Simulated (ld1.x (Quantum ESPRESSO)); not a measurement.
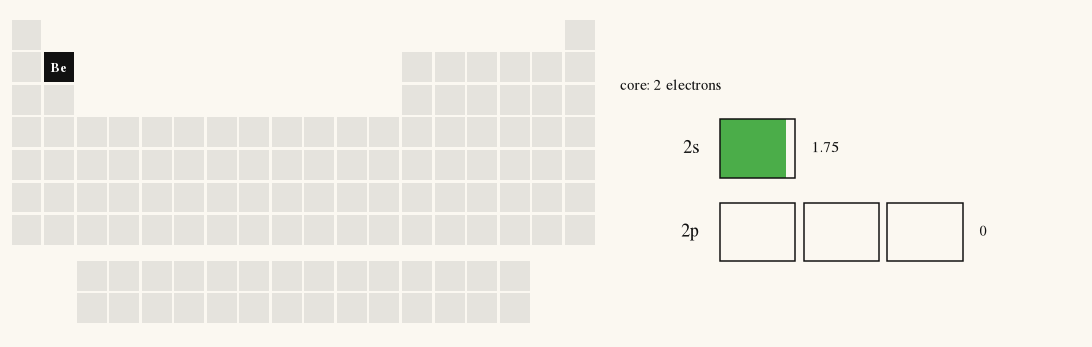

*Left, the place of beryllium in the periodic table; right, the valence shells of the reference configuration: a box for each of the 2l + 1 orbitals, shaded by the share of the shell that is filled, with the electron count at the right.*

**Pseudopotential generation for Be**

Beryllium (Be, Z = 4), core [He], reference valence 2s1.75 2p0 (an ion of charge +0.25), valence charge 2. Computed at this level: ultrasoft potential, PBEsol, scalar-relativistic, made with ld1.x (Quantum ESPRESSO) 7.5.

Results in brief:

- outcome: generated, but the overlap operator is not positive, so unusable
- configuration tests: test run stopped at test 2 of 6 (negative rho)
- lowest eigenvalue of the overlap operator S in a Bessel basis (separate test): -35 (s channel); it is negative, so in a basis up to 400 Ry S is not positive definite
- density cutoff estimated by the generator: 116 Ry
- largest excitation error among the tests solved: +0.1 meV (all-electron minus pseudo) for 2s2 2p0
- range over which the phases arctan(r u′/u) at the test radius agree within 0.05 rad (a looser test near the poles than one of phase shifts): s: up to about 2.1 Ry; p: up to about 0.8 Ry
- hardware: 1 CPU thread, shared host
- wall time: 0.72 s

Remarks:

The s channel couldn't be tested for ghost states or cutoffs, since the overlap operator isn't positive definite there.

Input file:
```
 &input
   title='Be', zed=4., rel=1, dft='PBESOL', iswitch=3,
   config='[He] 2s1.75 2p0',
   nld=2, rlderiv=4.75, eminld=-3.0, emaxld=5.0, deld=0.02
 /
 &inputp
   pseudotype=3, tm=.true., lloc=-1, rcloc=3.05,
   nlcc=.true., new_core_ps=.true., rcore=1.30,
   which_augfun='PSQ', rmatch_augfun=1.80,
   file_pseudopw='Be.UPF', file_wfcaegen='ae.wfc', file_wfcncgen='nc.wfc', file_beta='beta', file_chi='chi', file_wfcusgen='us.wfc'
 /
4
2S  1  0   1.75   0.00  1.70  2.05  0.0
2S  1  0   0.00  -0.10  1.70  2.05  0.0
2P  2  1   0.00   0.00  4.00  4.40  0.0
2P  2  1   0.00   0.40  4.00  4.40  0.0
 &test
   configts(1)='2s1.75 2p0'
 /
```

Input of the test run:
```
 &input
   title='Be', zed=4., rel=1, dft='PBESOL', iswitch=2,
   config='[He] 2s1.75 2p0'
 /
 &test
   file_pseudo='Be.UPF', nconf=7,
   configts(1)='2s1.75 2p0',
   configts(2)='2s2 2p0',
   configts(3)='2s1 2p0',
   configts(4)='2s1.5 2p0',
   configts(5)='2s1 2p1',
   configts(6)='2s0 2p1',
   configts(7)='2s0 2p2'
 /
```

Run as:
```bash
ld1.x < Be.in > Be.out
```

The program's output:
```
     Program LD1 v.7.5
     --------------------------- All-electron run ----------------------------

     Be
     scalar relativistic calculation

     atomic number is  4.00
     dft =PBESOL   lsd =0 sic =0 latt =0  beta=0.20 tr2=1.0E-14
     Exchange-correlation= PBESOL
                           (   1   4  10   8   0   0   0)
     mesh =1041 r(mesh) = 100.85720 a.u. xmin = -7.00 dx = 0.01250
     1 Ry =  13.60569312 eV, c = 137.03599908

     n l     nl                  e(Ry)          e(Ha)          e(eV)
     1 0     1S 1( 2.00)        -7.9394        -3.9697      -108.0208
     2 0     2S 1( 1.75)        -0.5458        -0.2729        -7.4265
     2 1     2P 1( 0.00)        -0.2728        -0.1364        -3.7114

     final scf error:  1.9E-15 reached in  19 iterations

     Etot =     -28.951472 Ry,     -14.475736 Ha,    -393.904850 eV

     Ekin =      28.800016 Ry,      14.400008 Ha,     391.844178 eV
     Encl =     -66.245397 Ry,     -33.122699 Ha,    -901.314543 eV
     Eh   =      13.615573 Ry,       6.807786 Ha,     185.249307 eV
     Exc  =      -5.121664 Ry,      -2.560832 Ha,     -69.683791 eV

     normalization and overlap integrals

     s(1S/1S) =  1.000000  <r> =   0.4219  <r2> =    0.2428  r(max) =   0.2661
     s(2S/2S) =  1.000000  <r> =   2.5219  <r2> =    7.5801  r(max) =   2.0162
     s(2P/2P) =  1.000000  <r> =   2.9189  <r2> =   10.6643  r(max) =   2.2005

     ------------------------ End of All-electron run ------------------------

     --------------------- Generating US pseudopotential ---------------------

      Generating local potential from pseudized AE potential:
      Matching radius rcloc =   3.0500

      Local pseudo, rcloc= 3.046 Estimated cut-off energy=     2.55 Ry

      Computing core charge for nlcc:

       r > 1.30 : true rho core
      Core charge pseudized with two Bessel functions
      Integrated core pseudo-charge :   0.35
      Wfc-us  2S rcutus= 2.042  Estimated cut-off energy=    10.69 Ry
      Wfc-us  2S rcutus= 2.042  Estimated cut-off energy=    11.55 Ry
      Wfc-us  2P rcutus= 4.431  Estimated cut-off energy=     4.13 Ry
      Wfc-us  2P rcutus= 4.431  Estimated cut-off energy=     8.58 Ry

     Q pseudized with Bessel functions
     Expected ecutrho=     115.5455 due to l1=  1   l2=  1

     ------------------- End of pseudopotential generation -------------------

     --------------------------- All-electron run ----------------------------

     Be
     scalar relativistic calculation

     atomic number is  4.00
     dft =PBESOL   lsd =0 sic =0 latt =0  beta=0.20 tr2=1.0E-14
     Exchange-correlation= PBESOL
                           (   1   4  10   8   0   0   0)
     mesh =1041 r(mesh) = 100.85720 a.u. xmin = -7.00 dx = 0.01250
     1 Ry =  13.60569312 eV, c = 137.03599908

     n l     nl                  e(Ry)          e(Ha)          e(eV)
     1 0     1S 1( 2.00)        -7.9394        -3.9697      -108.0208
     2 0     2S 1( 1.75)        -0.5458        -0.2729        -7.4265
     2 1     2P 1( 0.00)        -0.2728        -0.1364        -3.7114

     final scf error:  1.9E-15 reached in  19 iterations

     Etot =     -28.951472 Ry,     -14.475736 Ha,    -393.904850 eV

     Ekin =      28.800016 Ry,      14.400008 Ha,     391.844178 eV
     Encl =     -66.245397 Ry,     -33.122699 Ha,    -901.314543 eV
     Eh   =      13.615573 Ry,       6.807786 Ha,     185.249307 eV
     Exc  =      -5.121664 Ry,      -2.560832 Ha,     -69.683791 eV

     normalization and overlap integrals

     s(1S/1S) =  1.000000  <r> =   0.4219  <r2> =    0.2428  r(max) =   0.2661
     s(2S/2S) =  1.000000  <r> =   2.5219  <r2> =    7.5801  r(max) =   2.0162
     s(2P/2P) =  1.000000  <r> =   2.9189  <r2> =   10.6643  r(max) =   2.2005

     ------------------------ End of All-electron run ------------------------

     Computing logarithmic derivative in   4.74682
     Computing logarithmic derivative in   4.74682
     Computing the partial wave expansion
     R is outside the sphere for l=    0 j= 0.00
     R is outside the sphere for l=    0 j= 0.00
     R is outside the sphere for l=    1 j= 0.00
     R is outside the sphere for l=    1 j= 0.00

     ---------------------- Testing the pseudopotential ----------------------

     Be
     scalar relativistic calculation

     atomic number is  4.00   valence charge is  2.00
     dft =PBESOL   lsd =0 sic =0 latt =0  beta=0.20 tr2=1.0E-14
     mesh =1041 r(mesh) = 100.85720 xmin = -7.00 dx = 0.01250

     n l     nl             e AE (Ry)        e PS (Ry)    De AE-PS (Ry)
     1 0     2S   1( 1.75)       -0.54584       -0.54584        0.00000
     2 1     2P   1( 0.00)       -0.27279       -0.27279        0.00000

     eps = 2.3E-16  iter =  3

     Etot =     -28.951472 Ry,     -14.475736 Ha,    -393.904850 eV
     Etotps =    -2.131451 Ry,      -1.065725 Ha,     -28.999864 eV

     Ekin =       0.607463 Ry,       0.303731 Ha,       8.264953 eV
     Encl =      -2.985235 Ry,      -1.492617 Ha,     -40.616191 eV
     Ehrt =       1.099242 Ry,       0.549621 Ha,      14.955945 eV
     Ecxc =      -0.941012 Ry,      -0.470506 Ha,     -12.803116 eV
     (Ecc =      -0.257298 Ry,      -0.128649 Ha,      -3.500713 eV)
     Epseu=       0.088091 Ry,       0.044046 Ha,       1.198546 eV

     ---------------------- End of pseudopotential test ----------------------
```

Output of the test run (extracts):
```
     ---------------------- Testing the pseudopotential ----------------------

     Be
     scalar relativistic calculation

     atomic number is  4.00   valence charge is  2.00
     dft =PBESOL   lsd =0 sic =0 latt =0  beta=0.20 tr2=1.0E-14
     mesh =1041 r(mesh) = 100.85720 xmin = -7.00 dx = 0.01250

     n l     nl             e AE (Ry)        e PS (Ry)    De AE-PS (Ry)
     1 0     2S   1( 1.75)       -0.54584       -0.54584        0.00000
     2 1     2P   1( 0.00)       -0.27279       -0.27279        0.00000

     eps = 1.0E-16  iter =  3

     Etot =     -28.951472 Ry,     -14.475736 Ha,    -393.904850 eV
     Etotps =    -2.131451 Ry,      -1.065725 Ha,     -28.999864 eV

     Ekin =       0.607463 Ry,       0.303731 Ha,       8.264953 eV
     Encl =      -2.985235 Ry,      -1.492617 Ha,     -40.616191 eV
     Ehrt =       1.099242 Ry,       0.549621 Ha,      14.955945 eV
     Ecxc =      -0.941012 Ry,      -0.470506 Ha,     -12.803116 eV
     (Ecc =      -0.257298 Ry,      -0.128649 Ha,      -3.500713 eV)
     Epseu=       0.088091 Ry,       0.044046 Ha,       1.198546 eV

     ---------------------- End of pseudopotential test ----------------------

     ---------------------- Testing the pseudopotential ----------------------

     Be
     scalar relativistic calculation

     atomic number is  4.00   valence charge is  2.00
     dft =PBESOL   lsd =0 sic =0 latt =0  beta=0.20 tr2=1.0E-14
     mesh =1041 r(mesh) = 100.85720 xmin = -7.00 dx = 0.01250

     n l     nl             e AE (Ry)        e PS (Ry)    De AE-PS (Ry)
     1 0     2S   1( 2.00)       -0.40742       -0.40743        0.00001
     2 1     2P   1( 0.00)       -0.14467       -0.14472        0.00005

     eps = 2.2E-16  iter = 10

     Etot =     -29.070470 Ry,     -14.535235 Ha,    -395.523897 eV
     Etotps =    -2.250452 Ry,      -1.125226 Ha,     -30.618963 eV
     dEtot_ae =      -0.118998 Ry
     dEtot_ps =      -0.119002 Ry,   Delta E=       0.000004 Ry

     Ekin =       0.641855 Ry,       0.320928 Ha,       8.732887 eV
     Encl =      -3.334138 Ry,      -1.667069 Ha,     -45.363258 eV
     Ehrt =       1.387574 Ry,       0.693787 Ha,      18.878911 eV
     Ecxc =      -1.040098 Ry,      -0.520049 Ha,     -14.151256 eV
     (Ecc =      -0.257298 Ry,      -0.128649 Ha,      -3.500713 eV)
     Epseu=       0.094354 Ry,       0.047177 Ha,       1.283754 eV

     ---------------------- End of pseudopotential test ----------------------
```

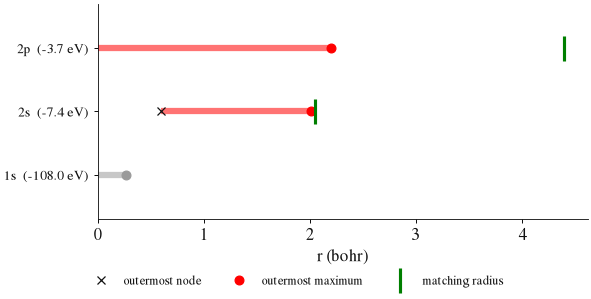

*Outer shells of the all-electron reference atom: each bar runs from the outermost node (or the nucleus) to the outermost maximum of u(r); the tick is the radius chosen for the pseudo-wave. Shells without a tick have no pseudo-wave of their own. Levels, nodes and maxima are from ld1.x, scalar-relativistic.*

- Radii against the shells: 2s: 2.05 bohr, outside the maximum; 2p: 4.40 bohr, outside the maximum. The s channel couldn't be tested for ghost states or cutoffs, since the overlap operator isn't positive definite there.

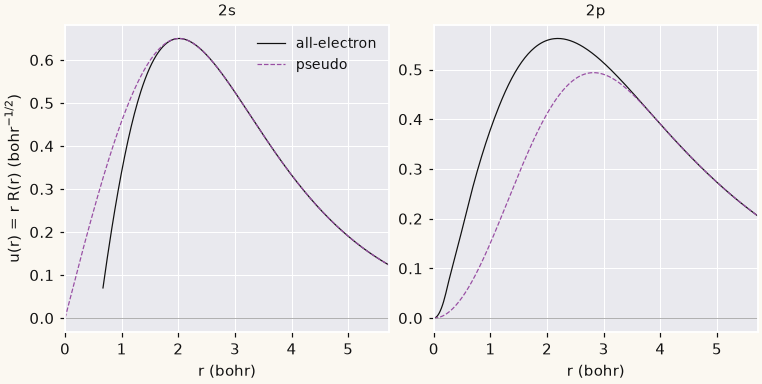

*All-electron valence functions (solid) with their pseudo partners (dashed). The innermost oscillations of some all-electron curves aren't drawn. Reference configuration 2s1.75 2p0.*

- Matching radii: 2s at 2.05 bohr; 2p at 4.40 bohr. The curves merge smoothly, so the plot gives these only roughly.
- Nodes of the pseudo-waves: 2s has no node; 2p has no node. The potential isn't sound: its overlap operator has a negative eigenvalue, -35.
